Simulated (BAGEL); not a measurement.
**CH3FMgS (SMILES C[S][Mg][F]): HF/cc-pVDZ (density fitting with qzvpp-jkfit)**

What is the energy change on altering one bond length of CH3FMgS at HF/cc-pVDZ (density fitting with qzvpp-jkfit)? 

Program for the calculation: BAGEL 1.2.2.

1 further run of the same task is left out (set aside as unsound or not needed). Runs told in other sessions of the task aren't counted.

**1. The molecule**

The species is CH3FMgS (7 atoms), meant as a singlet with charge 0. SMILES: `C[S][Mg][F]`. The coordinates come from a PBE0-D4/def2-TZVP relaxation.

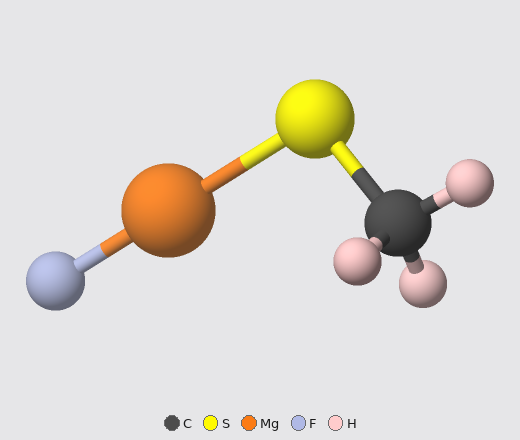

The structure, seen from a chosen angle (carbon dark grey, sulfur yellow, magnesium orange, fluorine light blue, hydrogen pink).

**2. A single-point energy at HF/cc-pVDZ (density fitting with qzvpp-jkfit)**

File calc.json:

```json
{ "bagel": [

{
  "title": "molecule",
  "basis": "cc-pvdz.json",
  "df_basis": "qzvpp-jkfit",
  "angstrom": true,
  "geometry": [
    { "atom": "C", "xyz": [   -0.518400,    1.063300,   -0.200600 ] },
    { "atom": "S", "xyz": [    0.436900,    0.356000,    1.188100 ] },
    { "atom": "Mg", "xyz": [    0.928500,   -1.751200,    0.484100 ] },
    { "atom": "F", "xyz": [    1.306600,   -3.373200,   -0.058600 ] },
    { "atom": "H", "xyz": [   -1.441800,    0.514000,   -0.382000 ] },
    { "atom": "H", "xyz": [   -0.780000,    2.081500,    0.086600 ] },
    { "atom": "H", "xyz": [    0.068300,    1.109600,   -1.117500 ] }
  ]
},
{
  "title": "hf"
},
{
  "title": "print",
  "file": "orbitals.molden",
  "orbitals": true
}

]}
```

The basis set cc-pVDZ is read from a file made from the Basis Set Exchange's data (not shown).

Launch:

```
$ BAGEL_NUM_THREADS=1 BAGEL calc.json > calc.out
```

Log:

```text
* using 1 threads per process

  ===============================================================
  ===============================================================

  *** Geometry ***

  { "atom" : "C", "xyz" : [     -0.979634,      2.009346,     -0.379079 ] },
  { "atom" : "S", "xyz" : [      0.825621,      0.672743,      2.245184 ] },
  { "atom" : "Mg", "xyz" : [      1.754611,     -3.309288,      0.914816 ] },
  { "atom" : "F", "xyz" : [      2.469116,     -6.374424,     -0.110738 ] },
  { "atom" : "H", "xyz" : [     -2.724607,      0.971319,     -0.721875 ] },
  { "atom" : "H", "xyz" : [     -1.473986,      3.933465,      0.163650 ] },
  { "atom" : "H", "xyz" : [      0.129068,      2.096840,     -2.111769 ] },

  Number of auxiliary basis functions:      446

  Since a DF basis is specified, we compute 2- and 3-index integrals:
    o Being stored without compression. Storage requirement is 0.022 GB

  Number of basis functions:       79
  Number of electrons      :       46

    * METHOD: MOLECULE                             0.13

  *** RHF ***

  === Nuclear Repulsion ===
   169.8729914696

      * DIIS with orbital gradients will be used.

  === RHF iteration (cc-pvdz.json) ===
      0       -736.09390289          0.01631919           0.04
      1       -736.22631951          0.01021002           0.04
      2       -736.30188950          0.00145537           0.04
      3       -736.30373982          0.00047231           0.04
      4       -736.30390995          0.00012471           0.04
      5       -736.30393349          0.00004554           0.04
      6       -736.30393781          0.00001630           0.04
      7       -736.30393837          0.00000290           0.04
      8       -736.30393838          0.00000102           0.04
      9       -736.30393838          0.00000046           0.04
     10       -736.30393838          0.00000013           0.04
     11       -736.30393838          0.00000005           0.04
     12       -736.30393838          0.00000002           0.04
     13       -736.30393838          0.00000001           0.04
    * SCF iteration converged.

    * Permanent dipole moment:
           (    0.333249,    -0.441261,     0.326047) a.u.

    * METHOD: HF                                   0.67

    * METHOD: PRINT                                0.01

  ===============================================================
```

Run time: 0.96 s. Hardware: 1 thread of Intel Xeon 6975P-C (Granite Rapids), shared host.

**3. The distorted shape**

File calc.json:

```json
{ "bagel": [

{
  "title": "molecule",
  "basis": "cc-pvdz.json",
  "df_basis": "qzvpp-jkfit",
  "angstrom": true,
  "geometry": [
    { "atom": "C", "xyz": [      -0.575109,       1.306575,      -0.119203 ] },
    { "atom": "S", "xyz": [       0.380191,       0.599275,       1.269497 ] },
    { "atom": "Mg", "xyz": [       0.871791,      -1.507925,       0.565497 ] },
    { "atom": "F", "xyz": [       1.306600,      -3.373200,      -0.058600 ] },
    { "atom": "H", "xyz": [      -1.498509,       0.757275,      -0.300603 ] },
    { "atom": "H", "xyz": [      -0.836709,       2.324775,       0.167997 ] },
    { "atom": "H", "xyz": [       0.011591,       1.352875,      -1.036103 ] }
  ]
},

{
  "title": "hf"
},

{
  "title": "print",
  "file": "orbitals.molden",
  "orbitals": true
}

]}
```

The basis set cc-pVDZ is read from a file made from the Basis Set Exchange's data (not shown).

Launch:

```
$ BAGEL_NUM_THREADS=1 BAGEL calc.json > calc.out
```

Log:

```text
* using 1 threads per process

  ===============================================================
  ===============================================================

  *** Geometry ***

  { "atom" : "C", "xyz" : [     -1.086799,      2.469069,     -0.225261 ] },
  { "atom" : "S", "xyz" : [      0.718457,      1.132466,      2.399002 ] },
  { "atom" : "Mg", "xyz" : [      1.647446,     -2.849565,      1.068634 ] },
  { "atom" : "F", "xyz" : [      2.469116,     -6.374424,     -0.110738 ] },
  { "atom" : "H", "xyz" : [     -2.831772,      1.431042,     -0.568057 ] },
  { "atom" : "H", "xyz" : [     -1.581151,      4.393188,      0.317468 ] },
  { "atom" : "H", "xyz" : [      0.021904,      2.556563,     -1.957951 ] },

  Number of auxiliary basis functions:      446

  Since a DF basis is specified, we compute 2- and 3-index integrals:
    o Being stored without compression. Storage requirement is 0.022 GB

  Number of basis functions:       79
  Number of electrons      :       46

    * METHOD: MOLECULE                             0.14

  *** RHF ***

  === Nuclear Repulsion ===
   164.0455125882

      * DIIS with orbital gradients will be used.

  === RHF iteration (cc-pvdz.json) ===
      0       -736.05534248          0.01655028           0.04
      1       -736.18505981          0.01127016           0.04
      2       -736.28048459          0.00155511           0.04
      3       -736.28266516          0.00056387           0.03
      4       -736.28290413          0.00013745           0.03
      5       -736.28293621          0.00005264           0.04
      6       -736.28294230          0.00001869           0.04
      7       -736.28294308          0.00000307           0.04
      8       -736.28294309          0.00000097           0.04
      9       -736.28294309          0.00000038           0.04
     10       -736.28294309          0.00000014           0.04
     11       -736.28294309          0.00000006           0.04
     12       -736.28294309          0.00000002           0.04
     13       -736.28294309          0.00000001           0.04
    * SCF iteration converged.

    * Permanent dipole moment:
           (    0.440177,    -0.861162,     0.204165) a.u.

    * METHOD: HF                                   0.65

    * METHOD: PRINT                                0.01

  ===============================================================
```

Run time: 0.94 s. Hardware: 1 thread of Intel Xeon 6975P-C (Granite Rapids), shared host.

**4. What came out**

Level: HF/cc-pVDZ (density fitting with qzvpp-jkfit).

```
                                                          quantity          value
                                         first shape: total energy  -736.30394 Eh
                                        first shape: dipole moment         1.63 D
                                          first shape: HOMO energy       -9.35 eV
                                          first shape: LUMO energy        1.01 eV
                                        first shape: HOMO–LUMO gap       10.36 eV
                                     distorted shape: total energy  -736.28294 Eh
                                    distorted shape: dipole moment         2.51 D
                                      distorted shape: HOMO energy       -9.55 eV
                                      distorted shape: LUMO energy        0.74 eV
                                    distorted shape: HOMO–LUMO gap       10.28 eV
energy change with the Mg3–F4 bond stretched from 1.752 to 2.014 Å       0.571 eV
```

With the Mg3–F4 bond stretched from 1.752 to 2.014 Å the energy rises by 0.57 eV (55.1 kJ/mol). The first shape isn't relaxed at this level, so the change isn't measured from a minimum.
